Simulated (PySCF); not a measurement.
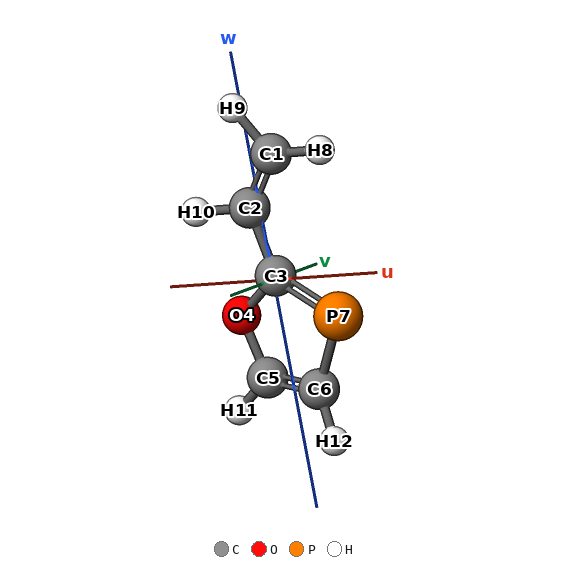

The lines u, v and w are the principal axes of the static dipole polarisability. Geometry: a distorted geometry made from a computed GFN2-xTB structure, not a minimum. Method: ωB97X-D/def2-SVPD (PySCF 2.14.0).

Question. Along which axis is the molecule most polarisable, and along which least?

Answer. Most along w (close to the long direction C1···C6), least along v.

Question. Give the three principal values.

Answer. u 86.8, v 54.7, w 127.8 bohr³; mean 89.8, anisotropy 63.4 bohr³.

The TDDFT wB97X-D/def2-SVPD run behind this (12 atoms in its input) took 47 s (wall time) on one thread of Arm Neoverse N1, with a peak memory of 0.85 GiB. The host was shared, so the time is rough.
